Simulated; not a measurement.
# Si7H4C7 (hydrogen-terminated (110) film, 7 layers): band edges against the vacuum level

Aim: where the band edges of Si7H4C7 (hydrogen-terminated (110) film, 7 layers) lie below the vacuum, level by level.

Method: density functionals and G0W0, plane waves, PAW, Coulomb interaction cut off across the vacuum.

## (1) Starting point

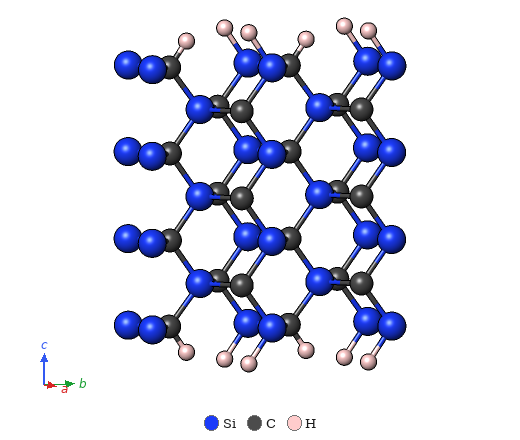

The cell as given, from the side, with the c axis up (silicon blue, carbon dark grey, hydrogen pink). 1×2×1 cells are drawn. Some periodic images of atoms are drawn too.

The cell holds 18 atoms: 7 Si, 7 C and 4 H. Its edges and angles: a = 3.083 Å, b = 4.360 Å, c = 46.400 Å, α = 90.0°, β = 90.0°, γ = 90.0°. It derives from SiC. Vacuum lies along c.

The structure was relaxed with LDA (ions only). The runs that relaxed it are not among those shown. The Coulomb interaction is cut off across the vacuum.

## (2) LDA, 6×4×1 mesh

The cheap functional maps the bands first; the places of the edges decide which points the dearer methods must see.

This step: DFT, LDA, plane waves, PAW; PAW set soft_1.

Input file input.yaml:

```yaml
crystal:
  lattice:
    - [3.082985566, 0.0, 0.0]
    - [0.0, 4.36, 0.0]
    - [0.0, 0.0, 46.4]
  atoms:
    - { symbol: Si, position: [1.0, 0.0035293473, 0.4016300998] }
    - { symbol: C, position: [1.0, 0.7496128817, 0.4341628945] }
    - { symbol: Si, position: [0.5, 0.5020088762, 0.4342194752] }
    - { symbol: C, position: [0.5, 0.2437109954, 0.4020203455] }
    - { symbol: Si, position: [0.0, 0.0013124011, 0.4670860702] }
    - { symbol: C, position: [1.0, 0.7500133688, 0.5] }
    - { symbol: Si, position: [0.5, 0.50094955, 0.5] }
    - { symbol: C, position: [0.5, 0.2501481769, 0.4670861775] }
    - { symbol: Si, position: [1.0, 0.0013124011, 0.5329139298] }
    - { symbol: C, position: [1.0, 0.7496128817, 0.5658371055] }
    - { symbol: Si, position: [0.5, 0.5020088762, 0.5657805248] }
    - { symbol: C, position: [0.5, 0.2501481769, 0.5329138225] }
    - { symbol: Si, position: [1.0, 0.0035293473, 0.5983699002] }
    - { symbol: C, position: [0.5, 0.2437109954, 0.5979796545] }
    - { symbol: H, position: [1.0, 0.8082148057, 0.3748208062] }
    - { symbol: H, position: [0.5, 0.3880131414, 0.3823606718] }
    - { symbol: H, position: [1.0, 0.8082148057, 0.6251791938] }
    - { symbol: H, position: [0.5, 0.3880131414, 0.6176393282] }
  periodic: [true, true, false]
kpoints:
  mp_grid: { grid: [6, 4, 1] }
  band_path:
    path: [[0, 0, 0], [0.5, 0, 0], [0.5, 0.5, 0], [0, 0.5, 0], [0, 0, 0]]
    npoints: 10
hamiltonian:
  xc: lda
  pseudopotentials: { kind: paw, paw: { folder: soft_1 }, xc_functional: pbe }
scf:
  occupations: { method: fermi_dirac, width: 0.02 }
  n_extra_bands: 10
output:
  eigenvalues: true
  write_density: true
  write_potential: true
  elf: true
  volumetric_format: npy
```

Command:

```bash
> dft run input.yaml --threads 3 --pin off --max-ram 92160MiB --backend cuda --events-out ev --progress --plain --runs-dir out --devices 1 --max-vram 13GiB
```

Numbers of over 12 decimals in the logs are rounded to 6 here.

Log:

```text
scf.n_extra_bands = 10 over 30 filled bands (N_el = 60.0): the run solves 40 bands
GPUs: using 1 of 1 available (devices: 1).
Engine: dft, x86_64-unknown-linux-gnu
Pseudopotentials: kind: paw
Pseudopotential: Si, paw, valence charge 4, recommended cutoff 420 eV (normal), soft_1/Si.paw
Pseudopotential: C, paw, valence charge 4, recommended cutoff 420 eV (normal), soft_1/C.paw
Pseudopotential: H, paw, valence charge 1, recommended cutoff 420 eV (normal), soft_1/H.paw
Functional definition: SPW92
  exchange = slater_x
  correlation = pw_c
device memory: the entry about to start is reckoned to put 6.1 GiB on a device that reports 47.2 GiB free (of which the cap on the GPU budget leaves the run 13.0 GiB)
GPU FFT provider: cuFFT
GPU libraries: cuBLAS 13.8.2, cuFFT 12.4.0, cuSOLVER 12.3.4
Crystal: 18 atoms, lattice volume = 623.700 Å³
Basis set: ecut = 420 eV, 12151 PW (Γ)
Bands: 40, of which v1, the nominal top of the filled ones, is band 30 counted from 1 (29 counted from 0)
Symmetry: 4 space group operations
Space group: Pmm2 (ITA 25), of the structure as read, at distance tolerance 8.5e-5 Å
k-points: 12 of 24 (time reversal used)
Non-local potential: Si, projectors of the file, l = 0: 2, l = 1: 2, l = 2: 1
Non-local potential: C, projectors of the file, l = 0: 2, l = 1: 2, l = 2: 1
Non-local potential: H, projectors of the file, l = 0: 2, l = 1: 1
PAW form: soft (Blöchl's): semilocal exchange-correlation on the pseudo side does not see the compensation charge
PAW frozen core: Si, regenerated for the run's functional, and the local potential with it (the file was generated under x = pbe(κ = 0.804, μ = 0.219515), c = pbe(β = 0.066725))
PAW frozen core: C, regenerated for the run's functional, and the local potential with it (the file was generated under x = pbe(κ = 0.804, μ = 0.219515), c = pbe(β = 0.066725))
PAW one-centre angular grid: Si, 110 points (default); XC on 64 Gauss nodes
PAW one-centre angular grid: C, 110 points (default); XC on 64 Gauss nodes
PAW one-centre angular grid: H, 110 points (default); XC on 64 Gauss nodes
Initial density: superposition of atomic densities (neutral atoms: chi_scale 0, normalization atom)
Initial wavefunctions: pseudopotential atomic-orbital guess
GPU buffer pool allocated for 230400 grid points (all kernels)
GPU transforms: local potential and band sums: pruned to the plane-wave sphere, on 24×30×320
Functional: x = slater, c = lda
SCF iter   1: F=—  HF=-6042.611747 eV  |F-HF|=—  |Δ(HF+E_count)|=         —  Δρ=7.67e-2  dr2=4.59e1  ethr=3.10e-3  ⟨swp⟩=14.6  Hψ=4278  notcnv=0  defer=1
preconditioner: auto → Resta (q_TF=auto, 1.847 Å⁻¹)  ε∞=1.9  [insulator: Δε(μ)=3.739 eV  Ē_g=12.191 eV  σ=0.020 eV  W_gap=1.00  n_scr=60 (ndim 8)  ℏωp=11.5 eV  f_vac=0.687  D(μ)=0.00/eV (n_scr^D=0)  ε∞_Penn≈1.9  vacuum switching on, ρ_ref=1.1e-2 e/Å³]
SCF iter   2: F=—  HF=-6028.291227 eV  |F-HF|=—  |Δ(HF+E_count)|=    1.43e1  Δρ=2.35e-2  dr2=2.08e0  ethr=3.10e-3  ⟨swp⟩=7.5  Hψ=1918  notcnv=0  defer=43
SCF iter   3: F=—  HF=-6027.736588 eV  |F-HF|=—  |Δ(HF+E_count)|=   5.55e-1  Δρ=1.04e-2  dr2=4.71e-1  ethr=3.10e-3  ⟨swp⟩=4.8  Hψ=943  notcnv=0  defer=40
SCF iter   4: F=—  HF=-6027.636529 eV  |F-HF|=—  |Δ(HF+E_count)|=   1.00e-1  Δρ=1.75e-3  dr2=1.59e-1  ethr=7.84e-4  ⟨swp⟩=7.0  Hψ=1213  notcnv=0  defer=57
SCF iter   5: F=—  HF=-6027.605151 eV  |F-HF|=—  |Δ(HF+E_count)|=   3.14e-2  Δρ=6.52e-4  dr2=1.72e-3  ethr=2.66e-4  ⟨swp⟩=6.3  Hψ=1079  notcnv=0  defer=51
SCF iter   6: F=—  HF=-6027.606362 eV  |F-HF|=—  |Δ(HF+E_count)|=   1.21e-3  Δρ=2.86e-4  dr2=6.57e-4  ethr=2.86e-6  ⟨swp⟩=5.0  Hψ=1364  notcnv=0  defer=45
SCF iter   7: F=—  HF=-6027.606290 eV  |F-HF|=—  |Δ(HF+E_count)|=   7.24e-5  Δρ=6.80e-5  dr2=4.56e-5  ethr=1.10e-6  ⟨swp⟩=2.7  Hψ=834  notcnv=0  defer=43
SCF iter   8: F=—  HF=-6027.606244 eV  |F-HF|=—  |Δ(HF+E_count)|=   4.59e-5  Δρ=2.01e-5  dr2=3.10e-6  ethr=7.60e-8  ⟨swp⟩=3.2  Hψ=1033  notcnv=0  defer=43
SCF iter   9: F=—  HF=-6027.606244 eV  |F-HF|=—  |Δ(HF+E_count)|=   2.37e-7  Δρ=8.18e-6  dr2=3.96e-7  ethr=5.16e-9  ⟨swp⟩=3.4  Hψ=1053  notcnv=0  defer=43
SCF iter  10: F=-6027.606244 eV  HF=-6027.606244 eV  |F-HF|=3.59e-9  |Δ(HF+E_count)|=   3.08e-8  Δρ=1.33e-6  dr2=1.28e-8  ethr=1.67e-10  ⟨swp⟩=37.8  Hψ=3954  notcnv=0
SCF 1 converged in 10 iterations: F = -6027.606244 eV  dr2 = 1.28e-8
[...]
device memory: the entry about to start is reckoned to put 4.5 GiB on a device that reports 54.9 GiB free (of which the cap on the GPU budget leaves the run 13.0 GiB)
NSCF: frozen V_eff on 41 k-points
WARN: The output density's exchange-correlation potential varies sharply where the density is thin. Do not read a vacuum level from v_tot or v_xc, or from such a field of the output density. On a cell that repeats whose density bears no net charge and no dipole along the vacuum's axis use v_es (v_loc + v_h of the components); under efield.dipole_correction with no amplitude use v_es + v_field, which holds any externa [...]
SCF converged after 10 iterations
Free energy (F): -6027.606244 eV
Harris-Foulkes:  -6027.606244 eV  (|F-HF|=3.59e-9)
Internal energy: -6027.606244 eV  (E = F + TS)
E sigma→0 (E₀):  -6027.606244 eV
Fermi energy:    -4.420590 eV
--- Per-component energies (eV) ---
  E_band       = -663.545455
  E_kinetic    = 986.781335
  E_local      = -189256.304800  (includes V_loc(G=0)·N_el)
  E_nonlocal   = 334.324513
  E_hartree    = 94077.267729
  E_xc         = -767.630819
  E_vxc        = -804.557669  (∫ρ·V_xc dr)
  E_paw        = -4045.811430  (= ΣΔE_a)
  E_vpaw       = -78.302667  (= ΣTr[D̂ρ^β])
  E_aug_tail   = -0.003607  (compensation charges beyond the density's cutoff)
  E_ewald      = 92642.740693
  E_core_change = 1.030143  (= ΣΔE_core)
  E_smearing   = -0.000000  (= −TS)
  E_closure    = 0.000000  (closes the sum)
  Σ components = -6027.606244   (vs F -6027.606244, Δ=0.00e0)
--- Band table (eV; the first three rows and the last of 12) ---
  k-point 0: bands = [... 26 lower, -5.6229, -5.5929, -5.4485, -5.3043, -3.4244, -2.3828, -1.4434 (-1.4434°), -0.9925 (-0.9925°), ... 6 higher]
  k-point 1: bands = [... 26 lower, -5.9444, -5.9072, -5.8972, -5.8181, -2.7585, -1.7991, -0.9884 (-0.9884°), -0.6312 (-0.6313°), ... 6 higher]
  k-point 2: bands = [... 26 lower, -6.4879, -6.4664, -6.3450, -6.3172, -1.1037, -0.8627, -0.6433, -0.2320, ... 6 higher]
  k-point 11: bands = [... 26 lower, -6.8372, -6.6204, -6.6068, -6.5708, -0.3779, -0.3372, -0.2010, 0.1246, ... 6 higher]
  ° read free of the cell's end (the report's vacuum.weakly_bound_levels)
  °? not known for the slab's own: over its row's bound_up_to_ev there, or no deeper under its free states than its continued_xc_part_ev in size
```

The job ended after 18 s (1 × NVIDIA H100 80GB HBM3 (shared by 6 runs) with 3 threads of AMD EPYC 7R13 (Zen 3), shared host; peak memory 1.1 GiB; 28 s of CPU time).

Numbers from this step:

```yaml
filled_bands: 30
gap: 1.767 eV
valence_top_at: Γ
conduction_bottom_at: X
least_direct_gap: 1.880 eV
cell_height: 46.4 Å
thickness_between_outer_atoms: 11.62 Å
ionisation_potential_top_face: 5.304 eV
electron_affinity_top_face: 3.537 eV
```

The gap is indirect, with the least direct gap 0.11 eV higher.

The planar mean of the electrostatic potential energy oscillates, so the rows of the table below give means over windows of 1.45 Å about each position, cut where the curve ends. Its maxima inside the range that stand out by 2 % of the span (Å: eV): -3.8: -8.56, -2.3: -8.35, -0.7: -8.35, 0.7: -8.35, 2.3: -8.35, 3.8: -8.56. Its minima: -4.5: -14.2, -3.0: -14.5, -1.6: -14.4, 0.0: -14.5, 1.6: -14.4, 3.0: -14.5, 4.5: -14.2.

Planar mean of the electrostatic potential energy against height above the sheet's middle; means over each step:

```
height above the sheet's middle (Å)  planar mean of the electrostatic potential energy (eV)
                              -9.14                                                 -3.6e-4
                              -7.69                                                 -0.0253
                              -6.24                                                   -1.83
                              -4.79                                                   -10.9
                              -3.34                                                   -12.0
                              -1.89                                                   -11.8
                              -0.44                                                   -11.8
                               1.01                                                   -11.7
                               2.46                                                   -11.7
                               3.91                                                   -11.8
                               5.36                                                   -7.11
                               6.81                                                  -0.401
                               8.26                                                -0.00415
                               9.71                                                 -1.2e-4
```

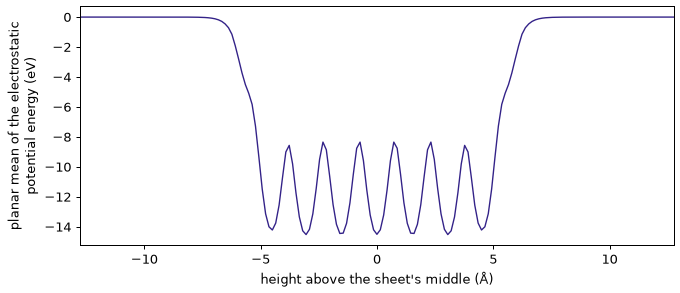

Planar mean of the electrostatic potential energy against height above the sheet's middle.

## (3) HSE06, 6×4×1 mesh

HSE06 mixes in a quarter of exact exchange at short range. Exchange couples all pairs of k points, which makes a full band path dear, so levels are read on the mesh and at chosen points.

This step: DFT, HSE06, plane waves, PAW; PAW set soft_1.

input.yaml: that of step 2 with these lines changed.

```diff
@@ -28,9 +28,9 @@
   band_path:
-    path: [[0, 0, 0], [0.5, 0, 0], [0.5, 0.5, 0], [0, 0.5, 0], [0, 0, 0]]
-    npoints: 10
+    path: [[0.0, 0.0, 0.0], [0.5, 0.0, 0.0], [0.5, 0.5, 0.0], [0.0, 0.5, 0.0]]
+    npoints: 1
 hamiltonian:
-  xc: lda
-  pseudopotentials: { kind: paw, paw: { folder: soft_1 }, xc_functional: pbe }
+  xc: hse06
+  pseudopotentials: { kind: paw, paw: { folder: soft_1 } }
 scf:
-  occupations: { method: fermi_dirac, width: 0.02 }
+  occupations: { method: fixed }
   n_extra_bands: 10
@@ -38,5 +38 @@
   eigenvalues: true
-  write_density: true
-  write_potential: true
-  elf: true
-  volumetric_format: npy
```

Log:

```text
[...]
GPUs: using 1 of 1 available (devices: 1).
[...]
davidson cushion auto → on  (no smearing: the cushion is to keep the highest requested band from converging to the state above it; pin scf.eigensolver.cushion to override)
[...]
GPU FFT provider: cuFFT
GPU libraries: cuBLAS 13.8.2, cuFFT 12.4.0, cuSOLVER 12.3.4
Crystal: 18 atoms, lattice volume = 623.700 Å³
Basis set: ecut = 420 eV, 12151 PW (Γ)
Bands: 40, of which v1, the nominal top of the filled ones, is band 30 counted from 1 (29 counted from 0)
Symmetry: 4 space group operations
[...]
k-points: 12 of 24 (time reversal used)
[...]
GPU buffer pool allocated for 230400 grid points (all kernels)
[...]
iter 1 solved again at ethr=7.74e-2 eV; its pass at ethr=1.00e-1 eV (dr2=4.65e1 eV) is discarded
[...]
NSCF: frozen V_eff on 4 k-points
hybrid SCF converged: 2 outer / 10 inner (+9 warm-up), last move |dexx| = 2.77e-7 eV, tail = 1.88e-7 eV
Stability not checked: this state was not tested for a lower state beside it, because the functional holds exact exchange (a hybrid, or Hartree-Fock), whose exchange loop this test does not read (fock_operator; see scf.lower_state_search)
Free energy (F): -6278.262465 eV
Frozen-core exchange: fock
[...]
Internal energy: -6278.262465 eV  (E = F + TS)
E sigma→0 (E₀):  -6278.262465 eV
Fermi energy:    -5.745824 eV
[...]
--- Band table (eV; the first three rows and the last of 12) ---
  k-point 0: bands = [... 26 lower, -6.1003, -6.0878, -5.9038, -5.7458, -2.8972, -1.7703, -0.8737, -0.5932, ... 6 higher]
  k-point 1: bands = [... 26 lower, -6.4362, -6.4136, -6.4010, -6.3115, -2.1755, -1.1441, -0.4072, -0.1673, ... 6 higher]
  k-point 2: bands = [... 26 lower, -7.0546, -7.0136, -6.8857, -6.8738, -0.3827, -0.1411, 0.1033, 0.5052, ... 6 higher]
  k-point 11: bands = [... 26 lower, -7.4333, -7.2163, -7.1764, -7.1235, 0.4062, 0.4307, 0.5583, 0.9196, ... 6 higher]
  the weakly bound empty levels are not read free of the cell's end (exact_exchange)
```

It took 60 s on 1 × NVIDIA H100 80GB HBM3 (shared by 6 runs) with 3 threads; peak memory 2 GiB; 77 s of CPU time.

This step gave:

```yaml
gap: 2.742 eV
valence_top_at: Γ
conduction_bottom_at: X
least_direct_gap: 2.849 eV
cell_height: 46.4 Å
thickness_between_outer_atoms: 11.62 Å
ionisation_potential_top_face: 5.746 eV
electron_affinity_top_face: 3.004 eV
exact_exchange_fraction: 0.25
```

The gap stands +0.97 eV against LDA.

(Part 1 of 2 ends here.)

[Paths, hosts, dates, memory and timing lines, banners, echoed tables and standing remarks are left out of the program output.]

[Logs are printed without paths, hosts, clocks, repeated set-up lines and the standing remarks that a program may print on its own settings, such as how far it seeks lower states.]

[Runs of the session that timed out or met a known fault of the program may be left out.]

[Cells called generated may have been cut or substituted from an entry of the Crystallography Open Database or the Materials Project.]

[Hosts, paths, dates, database ids (printed as entryN), source tags and the programs' standing remarks are cut or masked in the printed files.]
